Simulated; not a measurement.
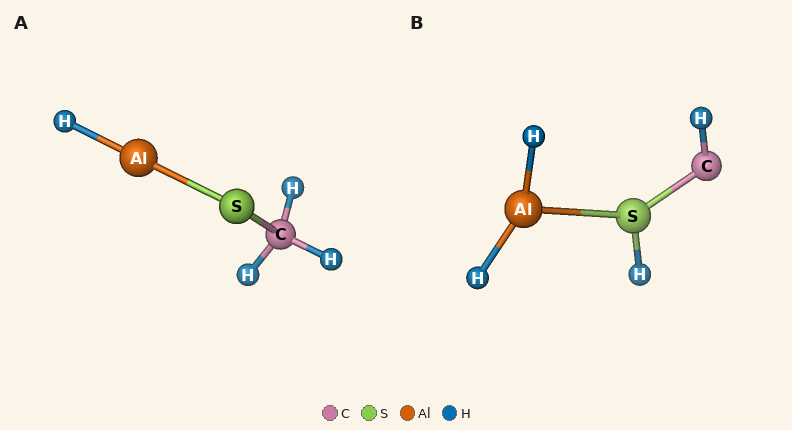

2 stationary structures of one formula. State: charge +1, singlet. Geometries: PBE0-D4/def2-TZVP. Electronic energies: RHF-CCSD(T) (frozen core)/def2-TZVPP, without zero-point energy. No frequency run is at hand to confirm each as a minimum. Each is one conformer, not always the lowest.

> Rank them by energy, lowest first.

A is lowest (Cs); B lies 88.1 kcal/mol above it (Cs).

Give E(B) − E(A) in kcal/mol at these levels too: PBE0-D4/def2-TZVP; B3LYP-D4/def2-TZVPP; ωB97M-V/def2-TZVPP; PBE0-D4/def2-TZVPP; r2SCAN-D4/def2-TZVPP; RHF-CCSD(T) (frozen core)/def2-TZVPP; PBE-D4/def2-TZVPP.

```
                               level  E(B) − E(A) (kcal/mol)
                   PBE0-D4/def2-TZVP                   +91.5
                 B3LYP-D4/def2-TZVPP                   +88.0
                  ωB97M-V/def2-TZVPP                   +89.1
                  PBE0-D4/def2-TZVPP                   +91.5
                r2SCAN-D4/def2-TZVPP                   +89.3
RHF-CCSD(T) (frozen core)/def2-TZVPP                   +88.1
                   PBE-D4/def2-TZVPP                   +88.9
```

Run times: 14 timed runs behind this (inputs of 7 atoms) took 1.5 to 18 s of wall time each (median 3.3 s), on 2 threads of Arm Neoverse V2. Of these: PBE-D4/def2-TZVPP (2 runs), 1.5 to 1.7 s each; PBE0-D4/def2-TZVP (2 runs), 18 s each. Each time covers all that its run computed. The hosts were shared, and the program was a development build.
